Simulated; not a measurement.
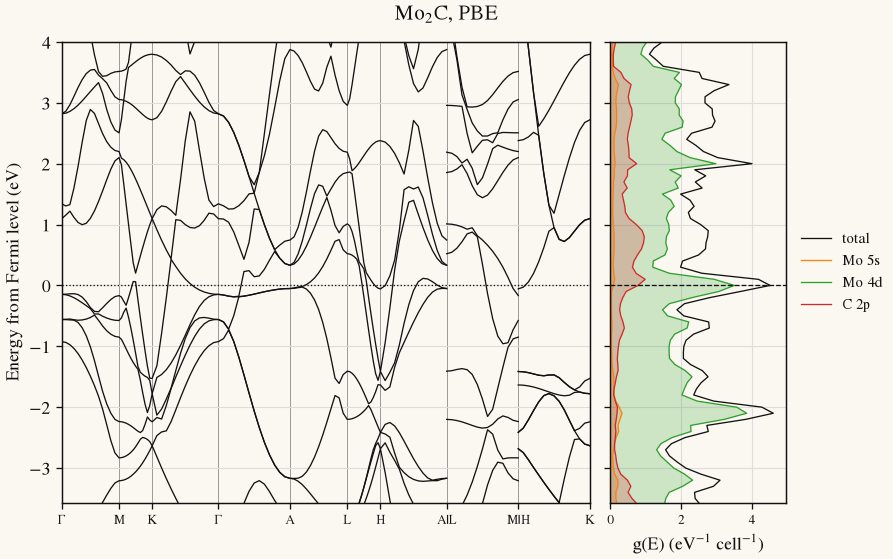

Band structure and density of states. Energies are counted from the Fermi level. The partial curves are projected on Löwdin-orthogonalised atomic shells.

System: Mo2C, space group P6/mmm (No. 191), 3 atoms in the cell; a = 4.19 Å, b = 4.19 Å, c = 2.90 Å, α = 90.00°, β = 90.00°, γ = 120.00°.

Method: DFT PBE, scalar-relativistic, plane waves, PAW, no spin polarisation, 12×12×16 k mesh, 420 eV cutoff, Gaussian smearing of 0.1 eV.

Does this material conduct, going by its bands?

A metal: bands cross the Fermi level along this path.

Which states dominate at the Fermi level?

By projected weight, the states within 0.3 eV of the Fermi level are Mo 4d (75 %) and C 2p (20 %).

The structure is an invented one, so it need not be a known or stable phase.

Timing: the PBE single point behind this (3 atoms in its input) took 19 s of wall time on one thread of Intel Xeon 6975P-C (Granite Rapids), with a peak memory of 0.49 GiB. The host was shared, and the program was a development build.
